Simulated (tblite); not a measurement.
CH$_{3}$Cl$_{2}$Si: dissociation calculation

CH$_{3}$Cl$_{2}$Si, multiplicity 2, SMILES C[Si](Cl)Cl, computed with GFN2-xTB, R-SCC, GBSA solvent cs2 (tblite 0.8.0).

The geometry comes from this level: GFN2-xTB.

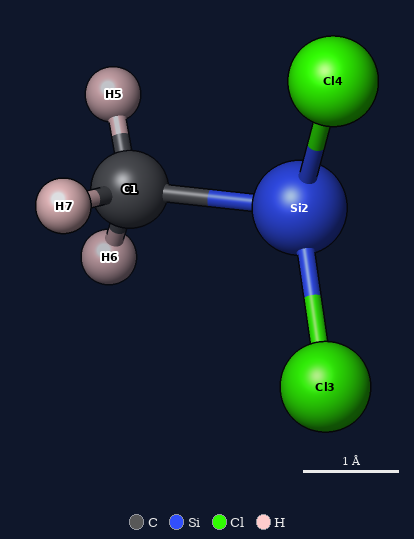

Figure 1. The structure as given in the input (ball-and-stick view, seen at a tilt; atoms are numbered from 1 in the order of the input). Bond lengths as drawn: Cl–Si 2.04 Å, C–H 1.09 Å and C–Si 1.90 Å.

**Key numbers**

| quantity | value |
| --- | --- |
| outcome | converged |
| total energy | −14.531857 hartree |
| basis functions | 34 |
| largest force | 0.222 eV/Å |
| dipole moment | 2.04 D |
| hardware | 1 thread of Intel Xeon @ 2.50GHz (Skylake/Cascade Lake), 189 GiB of memory available, shared host |
| wall time | 0.65 s |
| peak memory | 0.07 GiB |

The record of the run, not the program, notes: no spin polarisation.

**Input file (run.py)**
```python
# GFN2-xTB bond snapping energies
import json
import numpy as np
from tblite.interface import Calculator
from rdkit import Chem

mol = Chem.MolFromMolFile("molecule.sdf", removeHs=False, sanitize=False)
symbols = [a.GetSymbol() for a in mol.GetAtoms()]
numbers = np.array([a.GetAtomicNum() for a in mol.GetAtoms()])
positions = mol.GetConformer().GetPositions() / 0.529177210903

def run(atoms, charge, uhf):
    calculator = Calculator("GFN2-xTB", numbers[atoms], positions[atoms], charge=charge, uhf=uhf)
    calculator.set("verbosity", 0)
    calculator.add("gbsa-solvation", "cs2")
    return calculator.singlepoint()

result = run(list(range(len(numbers))), 0, 1)
a, b = [0, 1, 2, 3, 5, 6], [4]  # atoms on either side of the bond
channels = [[0, 0, 0, 1], [1, 1, -1, 0]]  # charge and unpaired electrons of a, then of b
print(f"whole molecule: E = {result.get('energy'):.8f} Eh")
print("fragment a:", " ".join(symbols[i] for i in a), "  fragment b:", " ".join(symbols[i] for i in b))
de = []
for qa, na, qb, nb in channels:
    ea, eb = run(a, qa, na).get("energy"), run(b, qb, nb).get("energy")
    de.append(float(ea + eb - result.get("energy")))
    print(f"a({qa:+d}, {na}) + b({qb:+d}, {nb}): E(a) = {ea:.6f}, E(b) = {eb:.6f} Eh, snapping energy {de[-1] * 2625.4996:.3f} kJ/mol")
out = {k: np.asarray(result.get(k)).tolist() for k in ("energy", "gradient", "charges", "dipole", "orbital-energies", "orbital-occupations")}
out.update(symbols=symbols, positions=(positions * 0.529177210903).tolist(), snap=de)
json.dump(out, open("results.json", "w"))
```

**File molecule.sdf**
```

     RDKit          3D

  7  6  0  0  0  0  0  0  0  0999 V2000
   -0.1779    0.8655   -0.1317 C   0  0  0  0  0  0  0  0  0  0  0  0
   -0.2911   -0.9265    0.5041 Si  0  0  0  0  0  3  0  0  0  0  0  0
    1.4253   -1.4153    1.4926 Cl  0  0  0  0  0  0  0  0  0  0  0  0
   -0.5103   -2.2042   -1.0713 Cl  0  0  0  0  0  0  0  0  0  0  0  0
   -1.0753    1.1495   -0.6720 H   0  0  0  0  0  0  0  0  0  0  0  0
   -0.0400    1.5648    0.6866 H   0  0  0  0  0  0  0  0  0  0  0  0
    0.6693    0.9662   -0.8084 H   0  0  0  0  0  0  0  0  0  0  0  0
  2  1  1  0
  3  2  1  0
  4  2  1  0
  5  1  1  0
  6  1  1  0
  7  1  1  0
M  RAD  1   2   2
M  END
$$$$
```

Command:
```bash
python run.py
```

**What the program printed**
```
whole molecule: E = -14.53185738 Eh
fragment a: C Si Cl Cl H H   fragment b: H
a(+0, 0) + b(+0, 1): E(a) = -13.947880, E(b) = -0.391203 Eh, snapping energy 506.128 kJ/mol
a(+1, 1) + b(-1, 0): E(a) = -13.543672, E(b) = -0.715623 Eh, snapping energy 715.611 kJ/mol
```

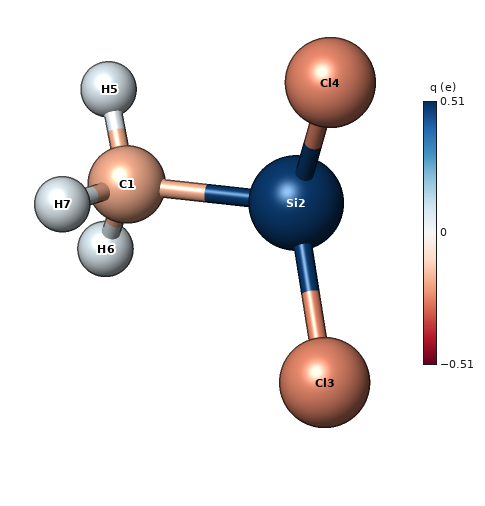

Figure 2. Mulliken charges, as the colour of each atom (ball-and-stick view, seen at a tilt; atoms are numbered from 1 in the order of the input). By element: C −0.18, Si +0.49, Cl −0.25 and H +0.06 e.
